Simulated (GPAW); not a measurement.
# Charge redistribution in RbCl

RbCl (space group Pm3̄m, No. 221); a = 3.995 Å. The map shows the electron density less that of free, spherical, neutral atoms set at the same places, in a plane through a Rb atom and its nearest Cl neighbour. It comes from a PBE density from GPAW (a 450 eV cutoff and 5 × 5 × 5 k-points). The geometry is the one relaxed with PBE. Red marks more electrons than in the free atoms, blue fewer; grey discs hide the 0.65 Å about each nucleus in or near the plane.

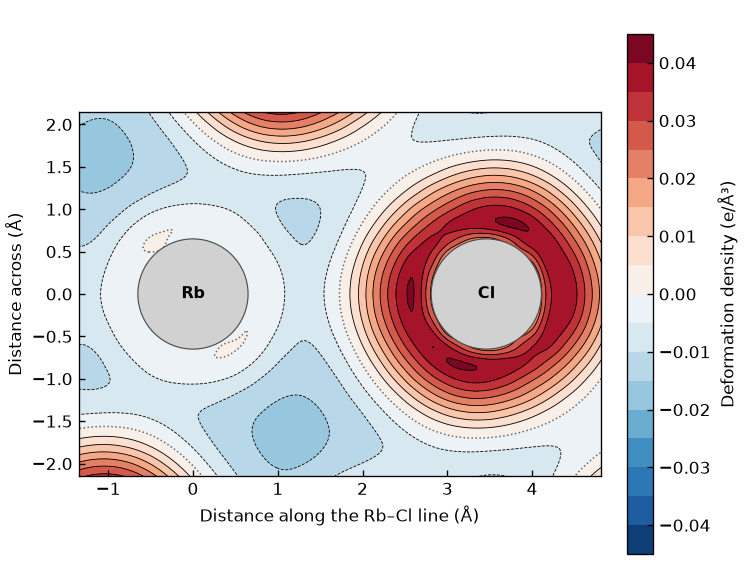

Rb and Cl are 3.46 Å apart. Along the line between them the deformation density peaks 0.91 Å from Cl, at 0.044 e/Å³; halfway it is 0.000 e/Å³. With so little density gathered halfway the bonding is mostly ionic. Counted over the region closer to an atom than to any other, the charges are Cl −0.29 e and Rb +0.29 e (positive where electrons were lost). In the whole cell, more than half an ångström from the nuclei, the deformation density runs from −0.017 to 0.045 e/Å³. This is not the usual form of RbCl, which has the space group Fm3̄m.

Values given without a source come from calculations.

Run time: 3.3 s on 4 MPI ranks of Arm Neoverse V2, shared host (GPAW, SCF and density, PBE, RbCl, 2 atoms, k-mesh 5×5×5, cutoff 450 eV).
